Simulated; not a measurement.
# ZnSn2N3: what a guessed cell relaxes into, part 2 of 3

The task: take a trial cell of ZnSn2N3 to zero force and stress.

DFT PBE, scalar-relativistic, plane waves, PAW. The steps go on from the part before.

### Step 3. Rough relaxation on the coarse mesh

input.yaml reads:

```yaml
crystal:
  lattice:
    - [3.99493161, 0.0, 0.0]
    - [-1.99746581, 3.45971226, 0.0]
    - [0.0, 0.0, 7.13662635]
  atoms:
    - { symbol: Zn, position: [0.0, 0.0, 0.0] }
    - { symbol: Sn, position: [0.0, 0.0, 0.64415848] }
    - { symbol: Sn, position: [0.0, 0.0, 0.35584152] }
    - { symbol: "N", position: [0.5, 0.0, 0.0] }
    - { symbol: "N", position: [0.0, 0.5, 0.0] }
    - { symbol: "N", position: [0.5, 0.5, 0.0] }
basis:
  ecutwfc: 420
kpoints:
  mp_grid: { grid: [6, 6, 4] }
hamiltonian:
  xc: pbe
scf:
  occupations: { method: gaussian, width: 0.1 }
  lower_state_search: "off"
output:
  forces: true
  stress: true
  eigenvalues: true
relax:
  adjacent_minimum: "off"
  f_tol: 0.04
  max_steps: 70
  cell: { stress_tol: 0.4 }
```

The run is started by

```console
> dft run input.yaml --threads 1 --pin off --max-ram 2560MiB --backend cpu --events-out ev --progress --plain --runs-dir out
```

Log:

```text
Warning: RAYON_NUM_THREADS=1 ignored (pool sized by the plan → 1); use --threads N
Engine: dft, x86_64-unknown-linux-gnu
Pseudopotentials: kind: paw
Pseudopotential: Zn, paw, valence charge 12, recommended cutoff 420 eV (normal), Zn.paw
Pseudopotential: Sn, paw, valence charge 14, recommended cutoff 420 eV (normal), Sn.paw
Pseudopotential: N, paw, valence charge 5, recommended cutoff 420 eV (normal), N.paw
Functional definition: PBE
  parameter kappa = 0.804
  parameter beta = 0.06672455060314922
  exchange = pbe_x(kappa = kappa, mu = beta*pi^2/3)
  correlation = pbe_c(beta = beta)
Crystal: 6 atoms, lattice volume = 98.638 Å³
Basis set: ecut = 420 eV, 1943 PW (Γ), exchange–correlation on 54×54×96 points (8 copies of the dense FFT grid, shifted against one another)
Bands: 34, of which v1, the nominal top of the filled ones, is band 28 counted from 1 (27 counted from 0)
Symmetry: 24 space group operations
Space group: P6/mmm (ITA 191), of the structure as read, at distance tolerance 4.6e-5 Å
k-points: 21 of 144
Non-local potential: Zn, projectors of the file, l = 0: 2, l = 1: 2, l = 2: 3, l = 3: 1
Non-local potential: Sn, projectors of the file, l = 0: 2, l = 1: 2, l = 2: 2, l = 3: 2
Non-local potential: N, projectors of the file, l = 0: 2, l = 1: 2, l = 2: 1
PAW form: soft (Blöchl's): semilocal exchange-correlation on the pseudo side does not see the compensation charge
PAW one-centre angular grid: Zn, 590 points (default); XC on 64 Gauss nodes
PAW one-centre angular grid: Sn, 590 points (default); XC on 64 Gauss nodes
PAW one-centre angular grid: N, 110 points (default); XC on 64 Gauss nodes
Initial density: superposition of atomic densities (neutral atoms: chi_scale 0, normalization atom), corrected by the library's trained network
Initial wavefunctions: pseudopotential atomic-orbital guess
Functional: x = pbe(κ = 0.804, μ = 0.2195149727645171), c = pbe(β = 0.06672455060314922)
SCF iter   1: F=—  HF=-16502.407668 eV  |F-HF|=—  |Δ(HF+E_count)|=         —  Δρ=1.51e-2  dr2=6.46e-1  ethr=1.77e-3  ⟨swp⟩=7.0  Hψ=3379  notcnv=0
preconditioner: auto → Kerker (q_TF=auto, 2.475 Å⁻¹)  [metal: Δε(μ)=0.048 eV  Ē_g=14.722 eV  σ=0.100 eV  W_gap=0.26  n_scr=22 (ndim 8)  ℏωp=27.7 eV  f_vac=0.006  D(μ)=4.53/eV (n_scr^D=36)]
SCF iter   2: F=—  HF=-16502.371012 eV  |F-HF|=—  |Δ(HF+E_count)|=   3.67e-2  Δρ=7.32e-3  dr2=1.72e-1  ethr=1.17e-3  ⟨swp⟩=1.7  Hψ=910  notcnv=0  defer=3
SCF iter   3: F=—  HF=-16502.358451 eV  |F-HF|=—  |Δ(HF+E_count)|=   1.26e-2  Δρ=2.91e-3  dr2=1.11e-2  ethr=3.12e-4  ⟨swp⟩=1.6  Hψ=693  notcnv=0  defer=4
SCF iter   4: F=—  HF=-16502.356021 eV  |F-HF|=—  |Δ(HF+E_count)|=   2.43e-3  Δρ=1.27e-3  dr2=1.21e-3  ethr=2.02e-5  ⟨swp⟩=2.0  Hψ=953  notcnv=0  defer=4
SCF iter   5: F=—  HF=-16502.355780 eV  |F-HF|=—  |Δ(HF+E_count)|=   2.41e-4  Δρ=3.58e-4  dr2=2.00e-4  ethr=2.20e-6  ⟨swp⟩=2.1  Hψ=1189  notcnv=0  defer=12
SCF iter   6: F=—  HF=-16502.355753 eV  |F-HF|=—  |Δ(HF+E_count)|=   2.71e-5  Δρ=9.33e-5  dr2=3.60e-5  ethr=3.64e-7  ⟨swp⟩=2.1  Hψ=962  notcnv=0  defer=12
SCF iter   7: F=—  HF=-16502.355641 eV  |F-HF|=—  |Δ(HF+E_count)|=   1.12e-4  Δρ=4.41e-5  dr2=3.50e-6  ethr=6.55e-8  ⟨swp⟩=1.0  Hψ=681  notcnv=0  defer=12
SCF iter   8: F=—  HF=-16502.355641 eV  |F-HF|=—  |Δ(HF+E_count)|=   1.10e-7  Δρ=1.51e-5  dr2=5.10e-7  ethr=6.36e-9  ⟨swp⟩=2.0  Hψ=1229  notcnv=0  defer=12
SCF iter   9: F=-16502.355641 eV  HF=-16502.355641 eV  |F-HF|=3.86e-10  |Δ(HF+E_count)|=   8.87e-8  Δρ=5.49e-6  dr2=4.62e-8  ethr=1.82e-10  ⟨swp⟩=9.3  Hψ=3580  notcnv=0
SCF 1 converged in 9 iterations: F = -16502.355641 eV  dr2 = 4.62e-8
relax step   1: F+E_penalty+E_count = -16502.35564051 eV  Δ(F+E_penalty+E_count) = +0.000e0 eV  max|allowed force component| = 1.638e1 eV/Å  Δτ_max = 0.0000 Å  P = +30.829 GPa  Ω = 98.638 Å³  (9 SCF iters, dr2 threshold 1.00e-7 eV, accepted)
Crystal: 6 atoms, lattice volume = 103.279 Å³
Basis set: ecut = 420 eV, 2017 PW (Γ), exchange–correlation on 54×54×96 points (8 copies of the dense FFT grid, shifted against one another)
Initial density: handed on by an earlier stage of this run
Initial wavefunctions: those handed on with the density
SCF iter   1: F=—  HF=-16506.446117 eV  |F-HF|=—  |Δ(HF+E_count)|=         —  Δρ=2.76e-2  dr2=3.59e0  ethr=3.10e-3  ⟨swp⟩=7.0  Hψ=2791  notcnv=0
preconditioner: auto → Resta (q_TF=auto, 2.456 Å⁻¹)  ε∞=4.5  [insulator: Δε(μ)=0.102 eV  Ē_g=14.422 eV  σ=0.100 eV  W_gap=0.51  n_scr=22 (ndim 8)  ℏωp=27.1 eV  f_vac=0.000  D(μ)=1.59/eV (n_scr^D=2)  ε∞_Penn≈4.5]
SCF iter   2: F=—  HF=-16506.074924 eV  |F-HF|=—  |Δ(HF+E_count)|=   3.71e-1  Δρ=8.62e-3  dr2=3.34e-1  ethr=3.10e-3  ⟨swp⟩=2.3  Hψ=976  notcnv=0  defer=24
SCF iter   3: F=—  HF=-16506.042811 eV  |F-HF|=—  |Δ(HF+E_count)|=   3.21e-2  Δρ=3.65e-3  dr2=7.72e-3  ethr=6.07e-4  ⟨swp⟩=2.0  Hψ=861  notcnv=0  defer=26
SCF iter   4: F=—  HF=-16506.042006 eV  |F-HF|=—  |Δ(HF+E_count)|=   8.05e-4  Δρ=1.60e-3  dr2=1.59e-3  ethr=1.40e-5  ⟨swp⟩=2.1  Hψ=1064  notcnv=0  defer=25
SCF iter   5: F=—  HF=-16506.041946 eV  |F-HF|=—  |Δ(HF+E_count)|=   6.01e-5  Δρ=6.02e-4  dr2=4.43e-4  ethr=2.88e-6  ⟨swp⟩=2.0  Hψ=985  notcnv=0  defer=24
SCF iter   6: F=—  HF=-16506.041754 eV  |F-HF|=—  |Δ(HF+E_count)|=   1.93e-4  Δρ=2.15e-4  dr2=5.71e-5  ethr=8.06e-7  ⟨swp⟩=2.3  Hψ=1239  notcnv=0  defer=24
SCF iter   7: F=—  HF=-16506.041760 eV  |F-HF|=—  |Δ(HF+E_count)|=   6.79e-6  Δρ=4.26e-5  dr2=4.25e-6  ethr=1.04e-7  ⟨swp⟩=2.0  Hψ=957  notcnv=0  defer=24
SCF iter   8: F=-16506.041761 eV  HF=-16506.041761 eV  |F-HF|=1.77e-7  |Δ(HF+E_count)|=   9.53e-7  Δρ=1.24e-5  dr2=3.78e-7  ethr=1.09e-9  ⟨swp⟩=10.0  Hψ=3580  notcnv=0
the search or the solves at the SCF's close seem to have found levels that the self-consistency loop had missed (the run counts 1). By its estimate they hold under 1e-12 electrons; where the run keeps them, the occupations were computed again with them
SCF 2 converged in 8 iterations: F = -16506.041761 eV  dr2 = 3.78e-7
relax step   2: F+E_penalty+E_count = -16506.04176117 eV  Δ(F+E_penalty+E_count) = -3.686e0 eV  max|allowed force component| = 9.481e-1 eV/Å  Δτ_max = 0.1951 Å  P = +14.526 GPa  Ω = 103.279 Å³  energy of the carried Pulay correction = -1.010e-2 eV  (8 SCF iters, dr2 threshold 6.00e-7 eV, accepted)
Crystal: 6 atoms, lattice volume = 111.296 Å³
Basis set: ecut = 420 eV, 2185 PW (Γ), exchange–correlation on 54×54×96 points (8 copies of the dense FFT grid, shifted against one another)
iter 1 solved again at ethr=1.04e-4 eV; its pass at ethr=3.10e-3 eV (dr2=5.74e-2 eV) is discarded
SCF iter   1: F=—  HF=-16506.703632 eV  |F-HF|=—  |Δ(HF+E_count)|=         —  Δρ=5.42e-3  dr2=5.79e-2  ethr=1.04e-4  ⟨swp⟩=1.9  Hψ=4230  notcnv=0
preconditioner: auto → Kerker (q_TF=auto, 2.426 Å⁻¹)  [metal: Δε(μ)=0.049 eV  Ē_g=14.078 eV  σ=0.100 eV  W_gap=0.27  n_scr=34 (ndim 8)  ℏωp=26.1 eV  f_vac=0.001  D(μ)=5.12/eV (n_scr^D=36)]
SCF iter   2: F=—  HF=-16506.698320 eV  |F-HF|=—  |Δ(HF+E_count)|=   5.31e-3  Δρ=2.70e-3  dr2=2.47e-2  ethr=1.04e-4  ⟨swp⟩=1.0  Hψ=714  notcnv=0
SCF iter   3: F=—  HF=-16506.696287 eV  |F-HF|=—  |Δ(HF+E_count)|=   2.03e-3  Δρ=1.43e-3  dr2=2.27e-3  ethr=4.49e-5  ⟨swp⟩=2.1  Hψ=892  notcnv=0
SCF iter   4: F=—  HF=-16506.695493 eV  |F-HF|=—  |Δ(HF+E_count)|=   7.94e-4  Δρ=5.87e-4  dr2=2.55e-4  ethr=4.13e-6  ⟨swp⟩=2.1  Hψ=1030  notcnv=0
SCF iter   5: F=—  HF=-16506.695090 eV  |F-HF|=—  |Δ(HF+E_count)|=   4.03e-4  Δρ=1.48e-4  dr2=8.23e-5  ethr=4.64e-7  ⟨swp⟩=2.7  Hψ=1274  notcnv=0
SCF iter   6: F=—  HF=-16506.695088 eV  |F-HF|=—  |Δ(HF+E_count)|=   1.81e-6  Δρ=5.08e-5  dr2=7.01e-6  ethr=1.50e-7  ⟨swp⟩=1.8  Hψ=748  notcnv=0
SCF iter   7: F=—  HF=-16506.695089 eV  |F-HF|=—  |Δ(HF+E_count)|=   6.71e-7  Δρ=2.39e-5  dr2=1.21e-6  ethr=1.27e-8  ⟨swp⟩=2.0  Hψ=956  notcnv=0
SCF iter   8: F=-16506.695089 eV  HF=-16506.695089 eV  |F-HF|=1.00e-8  |Δ(HF+E_count)|=   4.72e-8  Δρ=8.20e-6  dr2=7.96e-8  ethr=1.09e-9  ⟨swp⟩=6.9  Hψ=3193  notcnv=0
SCF 3 converged in 8 iterations: F = -16506.695089 eV  dr2 = 7.96e-8
relax step   3: F+E_penalty+E_count = -16506.69508900 eV  Δ(F+E_penalty+E_count) = -6.533e-1 eV  max|allowed force component| = 8.519e-1 eV/Å  Δτ_max = 0.0127 Å  P = +6.352 GPa  Ω = 111.296 Å³  energy of the carried Pulay correction = -2.650e-2 eV  (8 SCF iters, dr2 threshold 6.00e-7 eV, accepted)
[... from here on, the SCF cycles and remarks between the steps are left out ...]
relax step   4: F+E_penalty+E_count = -16506.95758003 eV  Δ(F+E_penalty+E_count) = -2.625e-1 eV  max|allowed force component| = 3.788e-1 eV/Å  Δτ_max = 0.0041 Å  P = +1.367 GPa  Ω = 118.006 Å³  energy of the carried Pulay correction = -3.931e-2 eV  (8 SCF iters, dr2 threshold 6.00e-7 eV, accepted)
relax step   5: F+E_penalty+E_count = -16506.99943247 eV  Δ(F+E_penalty+E_count) = -4.185e-2 eV  max|allowed force component| = 6.440e-3 eV/Å  Δτ_max = 0.0252 Å  P = -0.748 GPa  Ω = 121.407 Å³  energy of the carried Pulay correction = -4.550e-2 eV  (8 SCF iters, dr2 threshold 6.00e-7 eV, accepted)
relax step   6: F+E_penalty+E_count = -16507.00398537 eV  Δ(F+E_penalty+E_count) = -4.553e-3 eV  max|allowed force component| = 1.216e-2 eV/Å  Δτ_max = 0.0006 Å  P = -0.274 GPa  Ω = 120.715 Å³  energy of the carried Pulay correction = -4.425e-2 eV  (7 SCF iters, dr2 threshold 6.00e-7 eV, accepted)
relax step   7: F+E_penalty+E_count = -16507.17621486 eV  Δ(F+E_penalty+E_count) = -1.722e-1 eV  max|allowed force component| = 6.233e-3 eV/Å  Δτ_max = 0.0000 Å  P = +1.187 GPa  Ω = 120.715 Å³  stress off target by 3.00e0 GPa  SCF on the basis re-selected at this cell (its energy is not comparable with the rows above)  (8 SCF iters)
relax step   8: F+E_penalty+E_count = -16507.19990614 eV  Δ(F+E_penalty+E_count) = -2.369e-2 eV  max|allowed force component| = 2.039e-1 eV/Å  Δτ_max = 0.0085 Å  P = +0.591 GPa  Ω = 122.635 Å³  energy of the carried Pulay correction = -3.934e-3 eV  (7 SCF iters, dr2 threshold 6.00e-7 eV, accepted)
relax step   9: F+E_penalty+E_count = -16507.21012175 eV  Δ(F+E_penalty+E_count) = -1.022e-2 eV  max|allowed force component| = 5.894e-2 eV/Å  Δτ_max = 0.0238 Å  P = +0.283 GPa  Ω = 123.743 Å³  energy of the carried Pulay correction = -6.301e-3 eV  (7 SCF iters, dr2 threshold 6.00e-7 eV, accepted)
relax step  10: F+E_penalty+E_count = -16507.21040579 eV  Δ(F+E_penalty+E_count) = -2.840e-4 eV  max|allowed force component| = 2.251e-2 eV/Å  Δτ_max = 0.0163 Å  P = -0.022 GPa  Ω = 124.982 Å³  energy of the carried Pulay correction = -9.080e-3 eV  (7 SCF iters, dr2 threshold 5.96e-7 eV, accepted)
iter 1 solved again at ethr=2.90e-7 eV; its pass at ethr=3.10e-3 eV (dr2=1.59e-4 eV) is discarded
SCF iter   1: F=—  HF=-16507.221178 eV  |F-HF|=—  |Δ(HF+E_count)|=         —  Δρ=3.72e-4  dr2=4.61e-5  ethr=2.90e-7  ⟨swp⟩=3.0  Hψ=4679  notcnv=0
preconditioner: auto → Kerker (q_TF=auto, 2.379 Å⁻¹)  [metal: Δε(μ)=0.004 eV  Ē_g=13.715 eV  σ=0.100 eV  W_gap=0.02  n_scr=36 (ndim 8)  ℏωp=24.6 eV  f_vac=0.000  D(μ)=6.29/eV (n_scr^D=50)]
SCF iter   2: F=—  HF=-16507.221968 eV  |F-HF|=—  |Δ(HF+E_count)|=   7.90e-4  Δρ=1.88e-4  dr2=8.95e-6  ethr=8.38e-8  ⟨swp⟩=1.2  Hψ=722  notcnv=0
SCF iter   3: F=—  HF=-16507.222238 eV  |F-HF|=—  |Δ(HF+E_count)|=   2.70e-4  Δρ=2.55e-5  dr2=2.80e-7  ethr=1.63e-8  ⟨swp⟩=2.0  Hψ=1080  notcnv=0
SCF iter   4: F=—  HF=-16507.222236 eV  |F-HF|=—  |Δ(HF+E_count)|=   1.79e-6  Δρ=1.03e-5  dr2=1.56e-7  ethr=5.09e-10  ⟨swp⟩=2.0  Hψ=1037  notcnv=0
SCF iter   5: F=—  HF=-16507.222236 eV  |F-HF|=—  |Δ(HF+E_count)|=   9.59e-8  Δρ=2.94e-6  dr2=3.07e-8  ethr=2.83e-10  ⟨swp⟩=2.0  Hψ=967  notcnv=0
SCF iter   6: F=—  HF=-16507.222236 eV  |F-HF|=—  |Δ(HF+E_count)|=   2.76e-9  Δρ=9.70e-7  dr2=3.88e-9  ethr=5.57e-11  ⟨swp⟩=2.4  Hψ=1008  notcnv=0
SCF iter   7: F=-16507.222236 eV  HF=-16507.222236 eV  |F-HF|=7.13e-10  |Δ(HF+E_count)|=  6.18e-11  Δρ=4.32e-7  dr2=1.21e-9  ethr=6.98e-12  ⟨swp⟩=4.4  Hψ=2261  notcnv=0
SCF 11 converged in 7 iterations: F = -16507.222236 eV  dr2 = 1.21e-9
relax step  11: F+E_penalty+E_count = -16507.22223586 eV  Δ(F+E_penalty+E_count) = -1.183e-2 eV  max|allowed force component| = 2.343e-2 eV/Å  Δτ_max = 0.0000 Å  P = +0.015 GPa  Ω = 124.982 Å³  stress off target by 2.57e-1 GPa  SCF on the basis re-selected at this cell (its energy is not comparable with the rows above)  (7 SCF iters)
basis re-selected at this cell: Δ(F+E_penalty+E_count) = -1.183e-2 eV, ΔP = +0.037 GPa vs the last step (what re-selecting the basis moved, of the pressure what is left beyond the Pulay correction that the steps carried, after the strain that the cell walked since its last selection, with what the two solves' SCF thresholds leave and, on support functions, any second-order correction that the steps lacked; it is no measure of the basis error at this ecutwfc). This SCF's stress stands 2.57e-1 GPa from its target on what of the cell is left free (relax.cell.stress_tol is 4.00e-1 GPa) and its largest allowed force component is 2.34e-2 eV/Å (relax.f_tol is 4.00e-2 eV/Å): within both
SCF converged after 7 iterations
Free energy (F): -16507.222236 eV
Harris-Foulkes:  -16507.222236 eV  (|F-HF|=7.13e-10)
Internal energy: -16507.190746 eV  (E = F + TS)
E sigma→0 (E₀):  -16507.206491 eV
Entropy (-TS):   -0.031490 eV (-5.248 meV/atom)
Fermi energy:    6.281861 eV
--- Per-component energies (eV) ---
  E_band       = -310.459394
  E_kinetic    = 865.125452
  E_local      = -5718.214741  (includes V_loc(G=0)·N_el)
  E_nonlocal   = 690.163304
  E_hartree    = 2731.646321
  E_xc         = -1074.846386
  E_vxc        = -462.238323  (∫ρ·V_xc dr)
  E_paw        = -10471.102910  (= ΣΔE_a)
  E_vpaw       = -1148.588273  (= ΣTr[D̂ρ^β])
  E_aug_tail   = -0.000115  (compensation charges beyond the density's cutoff)
  E_ewald      = -3529.961671
  E_smearing   = -0.031490  (= −TS)
  E_closure    = -0.000000  (closes the sum)
  Σ components = -16507.222236   (vs F -16507.222236, Δ=0.00e0)
--- Forces (eV/Å), atoms counted from 1 ---
  atom   1  Zn     0.00000000     0.00000000     0.00000000
  atom   2  Sn    -0.00000000     0.00000000     0.02342901
  atom   3  Sn     0.00000000     0.00000000    -0.02342901
  atom   4  N      0.00000000     0.00000000     0.00000000
  atom   5  N      0.00000000     0.00000000     0.00000000
  atom   6  N      0.00000000     0.00000000     0.00000000
  max |Σ_I F_I| component: 1.16e-18 eV/Å
--- Stress (GPa, compression-positive) ---
       -0.105867      -0.000000       0.000000
       -0.000000      -0.105867      -0.000000
        0.000000      -0.000000       0.257163
  P = ⅓ Tr σ = 0.0151 GPa (0.151 kbar)
--- Band table (eV; the first three rows and the last of 21) ---
  k-point 0: bands = ["-15.5623", "-15.5119", "-15.5119", "-15.5026", "-15.5026", "-15.4658", "-15.4658", "-15.3856", "-15.3856", "-15.3308", "-11.3729", "-5.4418", "-5.4418", "-2.3480", "-0.9744", "-0.6886", "-0.6570", "-0.6570", "-0.6177", "0.3916", "0.3916", "0.4021", "0.4021", "2.3930", "4.5287", "6.4023", "6.4023", "8.8699", "8.8892", "8.8892", "9.5344", "9.7201", "10.3060", "10.3060"]
  k-point 1: bands = ["-15.5614", "-15.5119", "-15.5119", "-15.5026", "-15.5026", "-15.4658", "-15.4658", "-15.3856", "-15.3856", "-15.3317", "-11.3729", "-5.4418", "-5.4418", "-2.3770", "-1.1347", "-0.6887", "-0.6571", "-0.6571", "-0.2170", "0.3916", "0.3916", "0.4023", "0.4023", "1.8473", "5.1586", "6.4015", "6.4015", "8.3165", "8.8640", "8.8640", "8.8695", "10.3498", "10.3498", "10.8998"]
  k-point 2: bands = ["-15.5606", "-15.5119", "-15.5119", "-15.5026", "-15.5026", "-15.4658", "-15.4658", "-15.3856", "-15.3856", "-15.3326", "-11.3729", "-5.4418", "-5.4418", "-2.4049", "-1.2103", "-0.6888", "-0.6572", "-0.6572", "0.2401", "0.3916", "0.3916", "0.4025", "0.4025", "1.2583", "5.8784", "6.4012", "6.4012", "7.4915", "8.8400", "8.8400", "8.8693", "10.3921", "10.3921", "11.0456"]
  k-point 20: bands = ["-15.5503", "-15.5011", "-15.5011", "-15.4923", "-15.4923", "-15.4725", "-15.4725", "-15.3902", "-15.3902", "-15.3190", "-9.0127", "-9.0127", "-6.4321", "-1.3564", "-1.3564", "-0.9417", "-0.8883", "-0.8543", "-0.8543", "0.7115", "2.5046", "3.7740", "3.7740", "3.7996", "3.7996", "4.4007", "5.4059", "5.4059", "6.4832", "6.4832", "7.1782", "7.6765", "7.6765", "9.1569"]
--- Relaxed structure (9 steps of the walk, 9 accepted, 2 SCFs on fresh bases) ---
  F+E_penalty+E_count = -16507.22223586 eV   max|allowed force component| = 2.343e-2 eV/Å   (the final SCF, on the basis selected at the relaxed cell)
  cell:  # Å, volume = 124.9820 Å³
    - [4.071900948188082, 2.9423695731715573e-9, -1.7659769280850494e-17]
    - [-2.035950476642208, 3.5263696613536375, 8.829884651476606e-18]
    - [-3.1547767796786375e-17, -3.9663535050099216e-33, 8.704068955719166]
  atoms:
    - { symbol: Zn, position: [-2.2749077106331455e-34, -2.25568718965789e-34, 4.0512220361581334e-20] }
    - { symbol: Sn, position: [-8.31359542999418e-19, 6.936787408999335e-28, 0.6693089610892837] }
    - { symbol: Sn, position: [8.31359542999418e-19, -6.936785193902919e-28, 0.33069103891071633] }
    - { symbol: N, position: [0.5, 6.296135964953103e-45, 4.051222036158125e-20] }
    - { symbol: N, position: [-5.551115123125783e-17, 0.5, 4.051222036158125e-20] }
    - { symbol: N, position: [0.5, 0.49999999999999994, 4.051222036158125e-20] }
```

Wall time 78 s (1 thread of Intel Xeon at 2.70GHz, shared host); peak memory 0.46 GiB.

Relaxation path:

```csv
step,E - E(step 1) (eV/cell),largest force component (eV/Å),pressure (GPa),volume (Å³)
1,0.0000,16.3792,30.83,98.64
2,-3.6861,0.9481,14.53,103.28
3,-4.3394,0.8519,6.35,111.30
4,-4.6019,0.3788,1.37,118.01
5,-4.6438,0.0064,-0.75,121.41
6,-4.6483,0.0122,-0.27,120.71
7,-4.8206,0.0062,1.19,120.71
8,-4.8443,0.2039,0.59,122.63
9,-4.8545,0.0589,0.28,123.74
10,-4.8548,0.0225,-0.02,124.98
11,-4.8666,0.0234,0.02,124.98
```

Step 1 is the start. Steps 7, 11 each repeat the geometry before them on a plane-wave basis chosen anew, so the energy can jump there without any move.

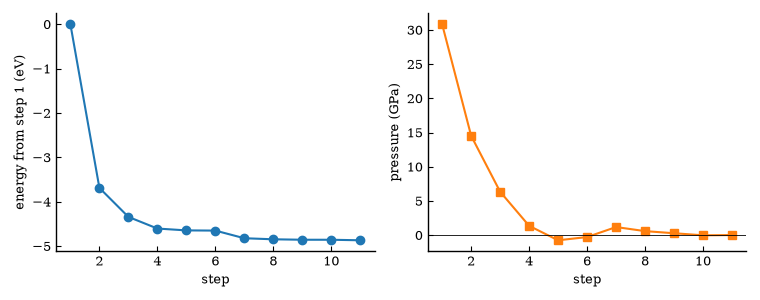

Energy and pressure along the relaxation.

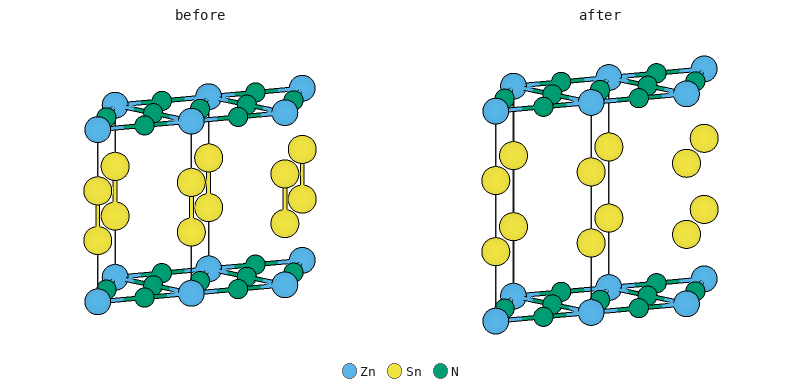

Before and after, at one scale.

|  | before | after | change |
| --- | --- | --- | --- |
| a (Å) | 3.995 | 4.072 | +1.9 % |
| b (Å) | 3.995 | 4.072 | +1.9 % |
| c (Å) | 7.137 | 8.704 | +22.0 % |
| volume (Å³/atom) | 16.44 | 20.83 | +26.7 % |
| shortest distance (Å) | 1.997 | 2.036 | +1.9 % |
| space group (0.01 Å) | P6/mmm | P6/mmm | same |

Forces and stress were held to the start's 24 operations: a distortion of lower symmetry was not tested.

(Continued in part 3 of 3.)
